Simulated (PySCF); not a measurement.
Geometry relaxation, with input and output: CH₃AlO₄

CH₃AlO₄, multiplicity 3, SMILES O[C][O][Al]([OH])[OH], computed with PBE0-D3(BJ)/def2-SVP geometry optimisation, gas phase (PySCF 2.14.0).

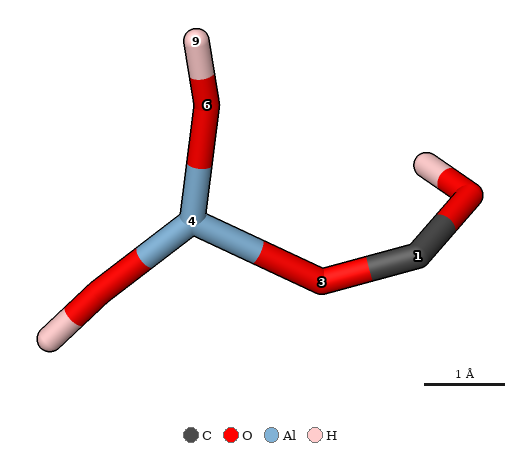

The structure as given in the input (stick view, seen at a tilt; atoms are numbered from 1 in the order of the input). Sticks mark near contacts.

Input:
```
{"job": {"xc": "PBE0", "basis": "def2-SVP", "d3": "d3bj", "grid": 2, "kind": "geom", "shake": 0.01}, "charge": 0, "multiplicity": 3}
C     -0.410071    -1.721141     0.969257
O     -1.275414    -2.415192     0.246959
O     -0.277231    -0.472073     1.014312
Al     0.637925     0.832457     0.002756
O      0.023047     2.285256     0.498597
O      1.466934     0.194192    -1.262492
H     -1.815043    -1.873845    -0.347549
H     -0.326309     3.088595     0.868872
H      2.020411     0.058604    -1.999262
```

The first line tells a small driver script what to run in PySCF; the rest is the geometry in Å.

Machine: 1 CPU thread, shared host.

Launched with:
```bash
OMP_NUM_THREADS=1 python <driver script> task.json out
```

What the program printed:
```
step   0  E = -582.41131508  max force = 0.044618
step   1  E = -582.42248302  max force = 0.034935
step   2  E = -582.42466607  max force = 0.017291
step   3  E = -582.42763760  max force = 0.007061
step   4  E = -582.43219096  max force = 0.016292
step   5  E = -582.43660562  max force = 0.027729
step   6  E = -582.43979665  max force = 0.022980
step   7  E = -582.44237352  max force = 0.011599
step   8  E = -582.44345095  max force = 0.006355
step   9  E = -582.44412889  max force = 0.007947
step  10  E = -582.44517829  max force = 0.011572
step  11  E = -582.44584783  max force = 0.009061
step  12  E = -582.44638345  max force = 0.004317
step  13  E = -582.44647470  max force = 0.001957
step  14  E = -582.44652561  max force = 0.001037
step  15  E = -582.44654935  max force = 0.001487
step  16  E = -582.44658782  max force = 0.001079
step  17  E = -582.44664317  max force = 0.001700
step  18  E = -582.44666100  max force = 0.001156
step  19  E = -582.44667438  max force = 0.000611
step  20  E = -582.44668180  max force = 0.000557
step  21  E = -582.44668505  max force = 0.000509
step  22  E = -582.44668585  max force = 0.000280
optimisation converged
```

Trajectory as extended XYZ (Å, eV, eV/Å), 12 of the 23 frames kept, from step=0 to step=22:
```
9
Properties=species:S:1:pos:R:3:forces:R:3 step=0 energy=-15848.21912
C    -0.4101   -1.7211    0.9693    0.2410  -0.9339   0.3973
O    -1.2754   -2.4152    0.2470   -0.4969  -0.9348  -0.6610
O    -0.2772   -0.4721    1.0143    0.6366   2.2944  -0.4389
Al    0.6379    0.8325    0.0028   -1.0101  -0.8982   1.4270
O     0.0231    2.2853    0.4986    0.0867   0.4119  -0.1808
O     1.4669    0.1942   -1.2625   -0.3637   0.0195   0.2614
H    -1.8150   -1.8739   -0.3476    0.1170   0.2606   0.1923
H    -0.3263    3.0886    0.8689    0.1031  -0.1646  -0.0854
H     2.0204    0.0586   -1.9993    0.6864  -0.0549  -0.9119
9
Properties=species:S:1:pos:R:3:forces:R:3 step=2 energy=-15848.58242
C    -0.3841   -1.7614    0.9503    0.2247  -0.5779   0.1192
O    -1.1987   -2.5440    0.2050   -0.0580  -0.0958  -0.1650
O    -0.3908   -0.4528    0.9710   -0.3315   0.8891  -0.2507
Al    0.3320    0.7776   -0.0324    0.4544  -0.3139   0.5101
O     0.1149    2.3425    0.4405   -0.0445   0.0588  -0.1855
O     1.3559    0.2036   -1.2018   -0.0950  -0.0786  -0.1295
H    -1.8005   -1.9758   -0.2943   -0.0584   0.0150   0.0993
H    -0.0124    3.1984    0.8236   -0.0606  -0.0394   0.0187
H     2.0280    0.1887   -1.8705   -0.0311   0.1427  -0.0166
9
Properties=species:S:1:pos:R:3:forces:R:3 step=4 energy=-15848.78718
C    -0.3811   -1.8051    0.7473   -0.5232   0.0680   0.1234
O    -1.3350   -2.5487    0.1238    0.5592   0.5107  -0.1223
O    -0.4041   -0.4670    0.7995   -0.0430  -0.8378   0.0026
Al    0.5147    0.7291   -0.0064   -0.0119   0.3680  -0.3423
O     0.1289    2.2847    0.3788    0.1258   0.2164  -0.0248
O     1.5785    0.2875   -1.1991    0.0449  -0.3128   0.0519
H    -2.1766   -2.0881    0.2517   -0.1530  -0.1465   0.2375
H    -0.1232    3.1179    0.7478   -0.0379  -0.0222   0.0786
H     2.2422    0.4665   -1.8518    0.0390   0.1561  -0.0045
9
Properties=species:S:1:pos:R:3:forces:R:3 step=6 energy=-15848.99414
C    -0.5811   -1.7768    0.3645   -0.4660   1.0172  -0.0903
O    -1.7105   -2.4581    0.1008    0.4735   0.1525   0.2782
O    -0.5685   -0.4197    0.4971    0.3208  -1.1817  -0.1306
Al    0.5526    0.7432   -0.1040   -0.4520   0.3876  -0.0159
O     0.2770    2.3239    0.3162    0.1779   0.0619  -0.0397
O     1.7546    0.3748   -1.1989    0.0967  -0.5824  -0.0525
H    -2.0988   -2.7527    0.9416   -0.0718  -0.0118  -0.0946
H     0.0177    3.1002    0.7902   -0.1276  -0.0349   0.1330
H     2.4013    0.8419   -1.7160    0.0485   0.1916   0.0123
9
Properties=species:S:1:pos:R:3:forces:R:3 step=8 energy=-15849.09358
C    -0.6297   -1.7209    0.2143    0.2458   0.0619   0.0036
O    -1.7468   -2.4350    0.1959   -0.3268  -0.2412  -0.0762
O    -0.6067   -0.4000    0.3791    0.1107   0.1618  -0.0477
Al    0.4888    0.7867   -0.2154   -0.1158  -0.0432   0.2700
O     0.3179    2.3638    0.2870    0.1935   0.1198  -0.1688
O     1.7588    0.2940   -1.2067    0.0020  -0.0511  -0.1075
H    -1.9424   -2.8176    1.0671    0.0265   0.0540   0.0456
H     0.0092    3.0285    0.8897   -0.1508  -0.0920   0.0687
H     2.3951    0.8774   -1.6196    0.0148   0.0299   0.0122
9
Properties=species:S:1:pos:R:3:forces:R:3 step=10 energy=-15849.14058
C    -0.6321   -1.7222    0.1758   -0.1382  -0.5950  -0.0680
O    -1.7974   -2.3760    0.2663    0.0937   0.0665   0.0856
O    -0.5079   -0.4213    0.3525   -0.0888   0.5299   0.1248
Al    0.5369    0.7943   -0.2446    0.2001  -0.5851  -0.1644
O     0.3475    2.3888    0.2200    0.1122   0.3151   0.0080
O     1.8027    0.2650   -1.2510   -0.0873   0.4447   0.0757
H    -1.9311   -2.6947    1.1756   -0.0093   0.0057  -0.0615
H    -0.1775    2.8113    0.8954   -0.1080  -0.0241   0.0325
H     2.4030    0.9317   -1.5986    0.0256  -0.1578  -0.0327
9
Properties=species:S:1:pos:R:3:forces:R:3 step=12 energy=-15849.17338
C    -0.6611   -1.7387    0.1902   -0.1759   0.0346   0.0110
O    -1.8642   -2.3067    0.3494    0.2220   0.0772   0.0236
O    -0.4488   -0.4324    0.3425   -0.0605  -0.1787   0.0188
Al    0.6051    0.7641   -0.2666    0.0341  -0.0281  -0.1205
O     0.3322    2.3637    0.2060    0.0603   0.0250   0.0530
O     1.8713    0.3343   -1.3041   -0.0465   0.1021   0.0787
H    -1.9632   -2.6208    1.2633   -0.0287  -0.0076  -0.0127
H    -0.3056    2.6274    0.8707   -0.0208   0.0118  -0.0348
H     2.4784    0.9859   -1.6599    0.0159  -0.0362  -0.0171
9
Properties=species:S:1:pos:R:3:forces:R:3 step=14 energy=-15849.17724
C    -0.6802   -1.7409    0.1644    0.0361   0.0533   0.0066
O    -1.8634   -2.3159    0.3811   -0.0363  -0.0126  -0.0139
O    -0.4648   -0.4369    0.3222    0.0097  -0.0129  -0.0292
Al    0.5901    0.7667   -0.2810   -0.0147   0.0194   0.0074
O     0.3396    2.3670    0.2095    0.0193  -0.0422   0.0428
O     1.8671    0.3555   -1.3039    0.0115  -0.0162  -0.0136
H    -1.9275   -2.6335    1.2967    0.0076  -0.0094   0.0195
H    -0.3063    2.6269    0.8677   -0.0306   0.0270  -0.0212
H     2.4895    0.9880   -1.6653   -0.0026  -0.0065   0.0017
9
Properties=species:S:1:pos:R:3:forces:R:3 step=16 energy=-15849.17894
C    -0.7033   -1.7262    0.1289    0.0545  -0.0407  -0.0306
O    -1.8644   -2.3186    0.4073   -0.0555  -0.0279   0.0423
O    -0.4854   -0.4265    0.3011   -0.0326   0.0236   0.0148
Al    0.5784    0.7751   -0.2831    0.0411   0.0433   0.0041
O     0.3474    2.3699    0.2302    0.0081  -0.0082   0.0361
O     1.8544    0.3557   -1.3037   -0.0099  -0.0198  -0.0133
H    -1.8596   -2.6762    1.3114    0.0054   0.0181  -0.0253
H    -0.3074    2.6479    0.8719   -0.0142   0.0018  -0.0316
H     2.4842    0.9757   -1.6724    0.0032   0.0100   0.0036
9
Properties=species:S:1:pos:R:3:forces:R:3 step=18 energy=-15849.18093
C    -0.7507   -1.7094    0.0656   -0.0303  -0.0525  -0.0167
O    -1.8708   -2.3106    0.4729    0.0199  -0.0078   0.0084
O    -0.5042   -0.4197    0.2661    0.0162   0.0594   0.0142
Al    0.5769    0.7844   -0.2830   -0.0049  -0.0167   0.0102
O     0.3569    2.3677    0.2687    0.0022  -0.0051   0.0080
O     1.8435    0.3648   -1.3141   -0.0022  -0.0137  -0.0116
H    -1.7404   -2.7168    1.3460   -0.0067   0.0125  -0.0096
H    -0.3459    2.6425    0.8592    0.0000   0.0040  -0.0108
H     2.4789    0.9741   -1.6900    0.0058   0.0200   0.0080
9
Properties=species:S:1:pos:R:3:forces:R:3 step=20 energy=-15849.18150
C    -0.7686   -1.7116    0.0452   -0.0146   0.0287   0.0122
O    -1.8776   -2.3096    0.4854    0.0118   0.0081  -0.0214
O    -0.5048   -0.4253    0.2570    0.0087  -0.0202  -0.0085
Al    0.5819    0.7781   -0.2816   -0.0252  -0.0118   0.0104
O     0.3620    2.3588    0.2777    0.0072  -0.0033  -0.0017
O     1.8504    0.3700   -1.3160    0.0126   0.0016  -0.0118
H    -1.7225   -2.7163    1.3537    0.0007  -0.0065   0.0120
H    -0.3559    2.6372    0.8476   -0.0019   0.0037   0.0013
H     2.4791    0.9957   -1.6776    0.0007  -0.0003   0.0075
9
Properties=species:S:1:pos:R:3:forces:R:3 step=22 energy=-15849.18160
C    -0.7751   -1.7120    0.0367    0.0083   0.0101   0.0015
O    -1.8836   -2.3102    0.4757   -0.0094   0.0006   0.0013
O    -0.5066   -0.4280    0.2546   -0.0048  -0.0144  -0.0019
Al    0.5826    0.7743   -0.2786    0.0049   0.0036  -0.0041
O     0.3674    2.3551    0.2814    0.0017   0.0014   0.0024
O     1.8561    0.3705   -1.3103   -0.0045   0.0046   0.0012
H    -1.7296   -2.7186    1.3439    0.0012  -0.0009  -0.0036
H    -0.3497    2.6408    0.8486   -0.0014  -0.0005   0.0002
H     2.4827    1.0049   -1.6606    0.0040  -0.0045   0.0030
```

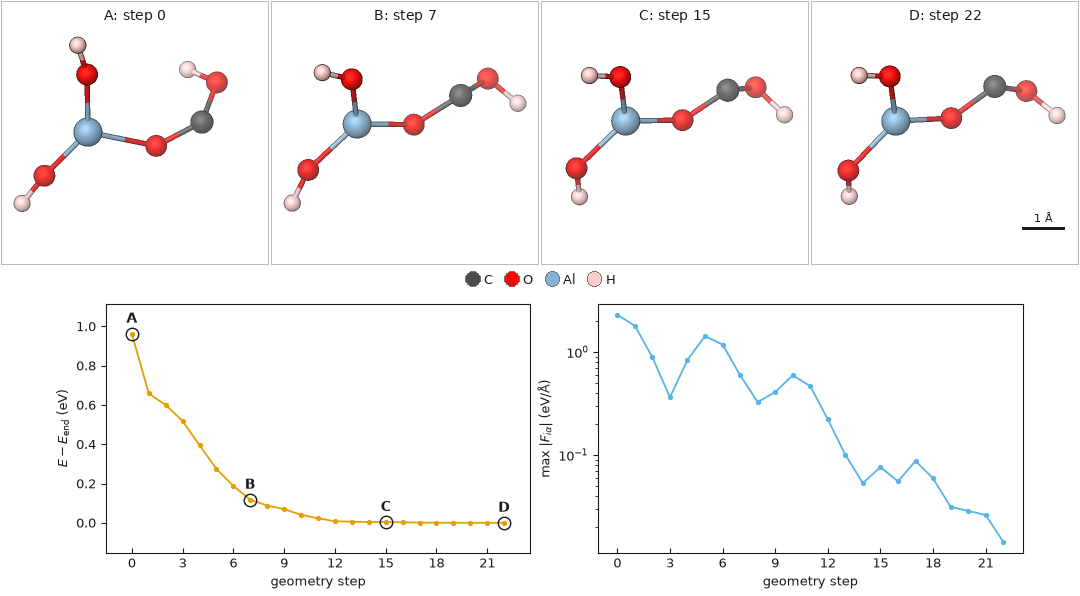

Frames of the relaxation (ball-and-stick view, seen at a tilt) above the curves, on which the letters mark them (steps are counted from 0).

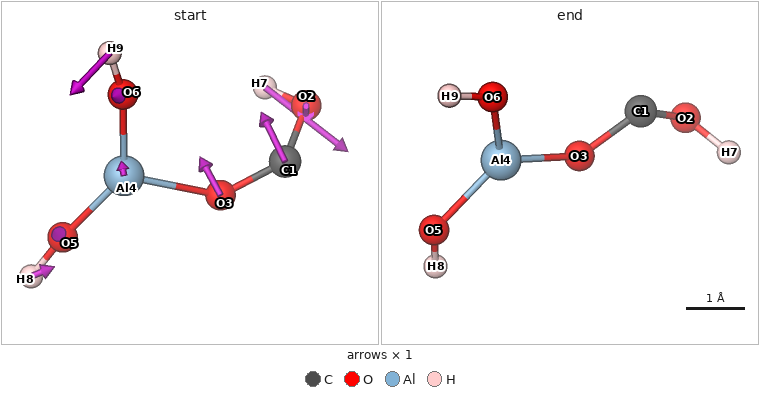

Before (left) and after (right) the relaxation, at one scale (ball-and-stick view, seen at a tilt). The pink arrows give the displacements, at true length. The energy falls by 0.962 eV in 22 geometry steps. The largest force component goes from 2.3 to 0.014 eV/Å. The atom that moves furthest after the best rigid fit is H7 (1.83 Å). Largest moves by element: H 1.83 Å, C 1.05 Å, O 0.81 Å, Al 0.28 Å. Among the contacts that change: O3–Al4 1.887 → 1.708 Å, C1–O3 1.257 → 1.330 Å, Al4–O6 1.642 → 1.688 Å, Al4–O5 1.654 → 1.691 Å. Among the angles that change: Al4–O5–H8 174.5° → 124.8°, Al4–O6–H9 165.1° → 124.0°, O5–Al4–O6 139.5° → 121.5°. (Atoms are counted from 1 in the order of the input.)

Summary:

| quantity | value |
| --- | --- |
| outcome | converged |
| total energy | −582.446686 hartree |
| ⟨S²⟩ | 2.004 |
| dipole moment | 2.13 D |
| point group | C1 |
| wall time | 2.8 min |
| peak memory | 0.51 GiB |

Hardware: one thread of Arm Neoverse V2. The machine was shared with other jobs.
